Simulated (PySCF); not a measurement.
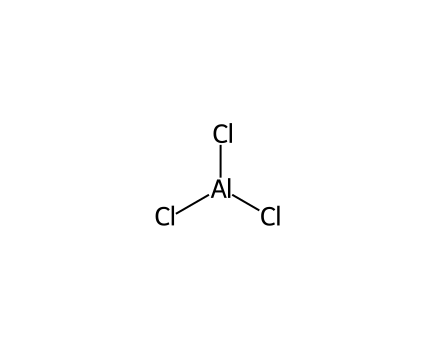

Structural formula above. The computed structure is the end point of a PBE0-D3(BJ)/def2-SVP optimisation. No frequency run is at hand to confirm it as a minimum.

What does the molecule look like in three dimensions?

The molecule is AlCl3. Its SMILES string is `[Cl][Al]([Cl])[Cl]`. This geometry has D3h symmetry. All atoms lie on one plane. Coordination: 1 Al trigonal planar.

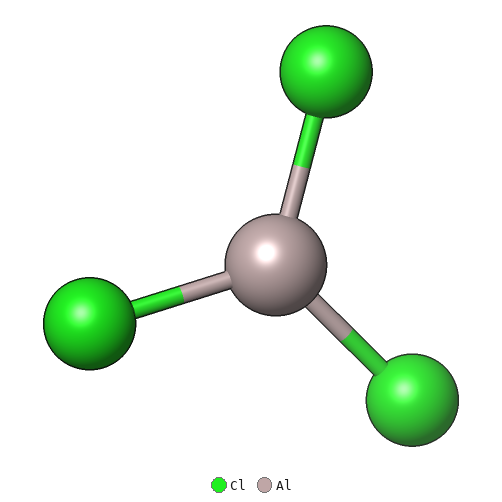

The PBE0-D3(BJ)/def2-SVP geometry optimisation behind this (4 atoms in its input) needed 7.5 s on one thread (processor not recorded).
